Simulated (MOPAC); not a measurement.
**C₂H₄ClSi: energy and gradient calculation**

- system: C₂H₄ClSi, multiplicity 4, SMILES C=C[SiH]Cl
- method: PM6-DH2X, unrestricted, dispersion DH2X, COSMO solvent dichloromethane (MOPAC 23.2.5)

The geometry comes from this level: PBE0-D4/def2-TZVP.

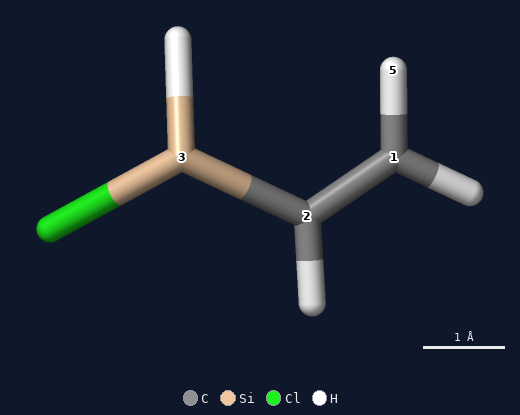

Figure 1. The input geometry (stick view, seen on its broad side; atoms are numbered from 1 in the order of the input).

Input (input.mop):
```
pm6-dh2x 1scf eps=8.93 quartet uhf gradients aux(precision=9) threads=1
C2H4ClSi

C 0.647000 1 1.027000 1 -0.659700 1
C 0.628500 1 -0.066700 1 0.105400 1
Si -0.903600 1 -0.642600 1 0.947100 1
Cl -1.031600 1 -2.697900 1 0.941300 1
H -0.256900 1 1.588200 1 -0.880600 1
H 1.563900 1 1.404900 1 -1.102500 1
H 1.561300 1 -0.591000 1 0.301600 1
H -2.116300 1 -0.079100 1 0.291500 1
```

Hardware: 1 thread of Arm Neoverse N1, 54 GiB of memory available, shared host.

Launch command:
```bash
mopac input.mop
```

Log:
```
MOPAC v23.2.5
PM6-DH2X CALCULATION RESULTS

 *  PM6-DH2X   - CORRECT DISPERSION, HALOGEN AND HYDROGEN BOND TERMS USING PM6-DH2X
 *  QUARTET    - SPIN STATE DEFINED AS A QUARTET
 *  UHF        - UNRESTRICTED HARTREE-FOCK CALCULATION
 *  EPS=8.93   - USE COSMO IMPLICIT SOLVATION MODEL
 *  1SCF       - DO 1 SCF AND THEN STOP
 *  THREADS=1  - MULTI-THREADING NOT USED
 *  AUX        - OUTPUT AUXILIARY INFORMATION
 *  GRADIENTS  - ALL GRADIENTS TO BE PRINTED
pm6-dh2x 1scf eps=8.93 quartet uhf gradients aux(precision=9) threads=1
 C2H4ClSi

   ATOM   CHEMICAL          X               Y               Z
  NUMBER   SYMBOL      (ANGSTROMS)     (ANGSTROMS)     (ANGSTROMS)

     1       C          0.64700000  *   1.02700000  *  -0.65970000  *
     2       C          0.62850000  *  -0.06670000  *   0.10540000  *
     3      Si         -0.90360000  *  -0.64260000  *   0.94710000  *
     4      Cl         -1.03160000  *  -2.69790000  *   0.94130000  *
     5       H         -0.25690000  *   1.58820000  *  -0.88060000  *
     6       H          1.56390000  *   1.40490000  *  -1.10250000  *
     7       H          1.56130000  *  -0.59100000  *   0.30160000  *
     8       H         -2.11630000  *  -0.07910000  *   0.29150000  *

          CARTESIAN COORDINATES

    NO.       ATOM           X           Y           Z

     1         C          0.6470      1.0270     -0.6597
     2         C          0.6285     -0.0667      0.1054
     3        Si         -0.9036     -0.6426      0.9471
     4        Cl         -1.0316     -2.6979      0.9413
     5         H         -0.2569      1.5882     -0.8806
     6         H          1.5639      1.4049     -1.1025
     7         H          1.5613     -0.5910      0.3016
     8         H         -2.1163     -0.0791      0.2915

           Empirical Formula: C2 H4 Si Cl  =     8 atoms

      MOLECULAR POINT GROUP   :   C1

 QUARTET STATE CALCULATION

          UHF CALCULATION, NO. OF ALPHA ELECTRONS =   13
                           NO. OF BETA  ELECTRONS =   10

          *********************************************
          *                                           *
          *                 WARNING                   *
          *                                           *
          *********************************************

          Dispersion parameters missing for Silicon

          *********************************************
          *                                           *
          *              END OF WARNING               *
          *                                           *
          *********************************************

 -------------------------------------------------------------------------------
 pm6-dh2x 1scf eps=8.93 quartet uhf gradients aux(precision=9) threads=1
 C2H4ClSi

     1SCF WAS SPECIFIED, SO BFGS WAS NOT USED
     SCF FIELD WAS ACHIEVED

                              PM6-DH2X CALCULATION

          FINAL HEAT OF FORMATION =         73.55513 KCAL/MOL =     307.75465 KJ/MOL
          VAN DER WAALS AREA      =        126.79 SQUARE ANGSTROMS

          DIELECTRIC ENERGY       =         -0.10825 EV
          COSMO AREA              =        126.79 SQUARE ANGSTROMS
          COSMO VOLUME            =        117.09 CUBIC ANGSTROMS

          GRADIENT NORM           =        254.68190          =       90.04365 PER ATOM
          IONIZATION POTENTIAL    =          7.301306 EV
          ALPHA SOMO LUMO (EV)    =         -7.301 -0.833
          BETA  SOMO LUMO (EV)    =        -10.496 -2.402
          NO. OF ALPHA ELECTRONS  =         13
          NO. OF BETA  ELECTRONS  =         10
          MOLECULAR WEIGHT        =         91.5921         POINT GROUP:  C1

          MOLECULAR DIMENSIONS (Angstroms)

            Atom       Atom       Distance
            H     6   Cl     4     5.26751
            H     8    H     7     3.43516
           Cl     4   Si     3     0.86909

          SCF CALCULATIONS        =          2

          WALL-CLOCK TIME         =      0.039 SECONDS
          COMPUTATION TIME        =      0.040 SECONDS

          LARGEST ATOMIC GRADIENTS

          Atom     Label                     Cartesian Gradients           Cartesian Coordinates       |Gradient|
                                           X          Y          Z        X          Y          Z

             1       C                  -1.804   -146.967    110.302    0.64700    1.02700   -0.65970    183.764
             2       C                  -0.611    135.037   -110.861    0.62850   -0.06670    0.10540    174.716
             3      Si                  12.782      1.755      2.643   -0.90360   -0.64260    0.94710     13.170
             7       H                  -6.159     10.196      1.999    1.56130   -0.59100    0.30160     12.078
             4      Cl                   0.382     10.150     -3.160   -1.03160   -2.69790    0.94130     10.637
             5       H                  -2.972     -3.165      6.113   -0.25690    1.58820   -0.88060      7.498
             8       H                  -4.166     -2.188     -4.709   -2.11630   -0.07910    0.29150      6.657
             6       H                   2.547     -4.818     -2.327    1.56390    1.40490   -1.10250      5.927

       FINAL  POINT  AND  DERIVATIVES

   PARAMETER     ATOM    TYPE            VALUE        GRADIENT
      1          1  C    CARTESIAN X     0.647000     -1.804296  KCAL/ANGSTROM
      2          1  C    CARTESIAN Y     1.027000   -146.966672  KCAL/ANGSTROM
      3          1  C    CARTESIAN Z    -0.659700    110.302305  KCAL/ANGSTROM
      4          2  C    CARTESIAN X     0.628500     -0.610724  KCAL/ANGSTROM
      5          2  C    CARTESIAN Y    -0.066700    135.037124  KCAL/ANGSTROM
      6          2  C    CARTESIAN Z     0.105400   -110.861497  KCAL/ANGSTROM
      7          3 Si    CARTESIAN X    -0.903600     12.782405  KCAL/ANGSTROM
      8          3 Si    CARTESIAN Y    -0.642600      1.755445  KCAL/ANGSTROM
      9          3 Si    CARTESIAN Z     0.947100      2.642604  KCAL/ANGSTROM
     10          4 Cl    CARTESIAN X    -1.031600      0.382392  KCAL/ANGSTROM
     11          4 Cl    CARTESIAN Y    -2.697900     10.149566  KCAL/ANGSTROM
     12          4 Cl    CARTESIAN Z     0.941300     -3.160120  KCAL/ANGSTROM
     13          5  H    CARTESIAN X    -0.256900     -2.972091  KCAL/ANGSTROM
     14          5  H    CARTESIAN Y     1.588200     -3.164889  KCAL/ANGSTROM
     15          5  H    CARTESIAN Z    -0.880600      6.113249  KCAL/ANGSTROM
     16          6  H    CARTESIAN X     1.563900      2.547465  KCAL/ANGSTROM
     17          6  H    CARTESIAN Y     1.404900     -4.818458  KCAL/ANGSTROM
     18          6  H    CARTESIAN Z    -1.102500     -2.327471  KCAL/ANGSTROM
     19          7  H    CARTESIAN X     1.561300     -6.159133  KCAL/ANGSTROM
     20          7  H    CARTESIAN Y    -0.591000     10.195658  KCAL/ANGSTROM
     21          7  H    CARTESIAN Z     0.301600      1.999499  KCAL/ANGSTROM
     22          8  H    CARTESIAN X    -2.116300     -4.166021  KCAL/ANGSTROM
     23          8  H    CARTESIAN Y    -0.079100     -2.187779  KCAL/ANGSTROM
     24          8  H    CARTESIAN Z     0.291500     -4.708571  KCAL/ANGSTROM

   ATOM   CHEMICAL          X               Y               Z
  NUMBER   SYMBOL      (ANGSTROMS)     (ANGSTROMS)     (ANGSTROMS)

     1       C          0.64700000  *   1.02700000  *  -0.65970000  *
     2       C          0.62850000  *  -0.06670000  *   0.10540000  *
     3      Si         -0.90360000  *  -0.64260000  *   0.94710000  *
     4      Cl         -1.03160000  *  -2.69790000  *   0.94130000  *
     5       H         -0.25690000  *   1.58820000  *  -0.88060000  *
     6       H          1.56390000  *   1.40490000  *  -1.10250000  *
     7       H          1.56130000  *  -0.59100000  *   0.30160000  *
     8       H         -2.11630000  *  -0.07910000  *   0.29150000  *

                             CARTESIAN COORDINATES

   1    C        0.647000000     1.027000000    -0.659700000
   2    C        0.628500000    -0.066700000     0.105400000
   3   Si       -0.903600000    -0.642600000     0.947100000
   4   Cl       -1.031600000    -2.697900000     0.941300000
   5    H       -0.256900000     1.588200000    -0.880600000
   6    H        1.563900000     1.404900000    -1.102500000
   7    H        1.561300000    -0.591000000     0.301600000
   8    H       -2.116300000    -0.079100000     0.291500000

           Empirical Formula: C2 H4 Si Cl  =     8 atoms

      MOLECULAR POINT GROUP   :   C1

          ALPHA EIGENVALUES
 -27.33027 -26.77611 -20.65321 -17.76661 -15.64204 -14.06875 -12.89658 -12.67512
 -12.01065 -11.93675 -11.03690  -8.42032  -7.30131  -0.83339   0.19868   1.13830
   1.53975   1.61802   2.13301   3.38693   4.17728   5.16158   5.68920   6.09263
   6.27306  89.98905  90.08829  90.11706  90.46367  90.46413

           BETA EIGENVALUES
 -26.74144 -26.24119 -20.11014 -17.29428 -15.18984 -13.59673 -12.52288 -11.92536
 -11.76180 -10.49620  -2.40156  -1.21839  -0.21886   0.54815   1.17045   1.53184
   1.73057   2.19108   2.93444   3.74637   4.51207   5.60995   6.05683   6.40283
   6.56271  90.10787  90.19587  90.23442  90.54091  90.54272

              NET ATOMIC CHARGES AND DIPOLE CONTRIBUTIONS

  ATOM NO.   TYPE          CHARGE      No. of ELECS.   s-Pop       p-Pop       d-Pop
    1          C          -0.291550        4.2916     1.12005     3.17150
    2          C          -0.326529        4.3265     1.14348     3.18305
    3         Si           0.364388        3.6356     1.38880     1.67943     0.56738
    4         Cl          -0.274497        7.2745     1.99351     5.27921     0.00178
    5          H           0.158111        0.8419     0.84189
    6          H           0.156116        0.8439     0.84388
    7          H           0.174215        0.8258     0.82579
    8          H           0.039746        0.9603     0.96025
 DIPOLE           X         Y         Z       TOTAL
 POINT-CHG.    -0.233     2.849    -0.012     2.858
 HYBRID         0.804    -0.213    -0.715     1.096
 SUM            0.571     2.636    -0.727     2.793

          ATOMIC ORBITAL ELECTRON POPULATIONS

     Atom    s        px        py        pz      x^2-y^2     xz        z^2       yz        xy
    1  C   1.12005   1.14235   1.02517   1.00398
    2  C   1.14348   1.17158   0.99701   1.01445
    3 Si   1.38880   0.63378   0.41435   0.63130   0.12544   0.11098   0.10815   0.07846   0.14435
    4 Cl   1.99351   1.90197   1.49651   1.88073   0.00085   0.00002   0.00033   0.00022   0.00036
    5  H   0.84189
    6  H   0.84388
    7  H   0.82579
    8  H   0.96025

                    (SZ)    =    1.500000
                    (S**2)  =    3.757966

          ATOMIC ORBITAL SPIN POPULATIONS

    Atom   Total    s     px     py     pz   x^2-y^2  xz     z^2    yz     xy
         Atomic
    1  C  1.0712  0.019  0.059  0.319  0.674
    2  C  1.0402  0.029  0.119  0.327  0.565
    3 Si  0.8093  0.220 -0.021  0.012  0.454 -0.003  0.019  0.094  0.028  0.005
    4 Cl  0.1138  0.001  0.001  0.078  0.034  0.000  0.000  0.000  0.000  0.000
    5  H -0.0343 -0.034
    6  H -0.0305 -0.031
    7  H -0.0318 -0.032
    8  H  0.0621  0.062

 *                    *
 * JOB ENDED NORMALLY *
 *                    *

 TOTAL JOB TIME:             0.05 SECONDS

 == MOPAC DONE ==
```

Summary:

| quantity | value |
| --- | --- |
| outcome | converged |
| heat of formation | 73.56 kcal/mol |
| basis functions | 30 |
| largest force | 7.969 eV/Å |
| ⟨S²⟩ | 3.758 |
| dipole moment | 2.79 D |
| peak memory | 0.12 GiB |

Remarks:

MOPAC's energies along a path are heats of formation.
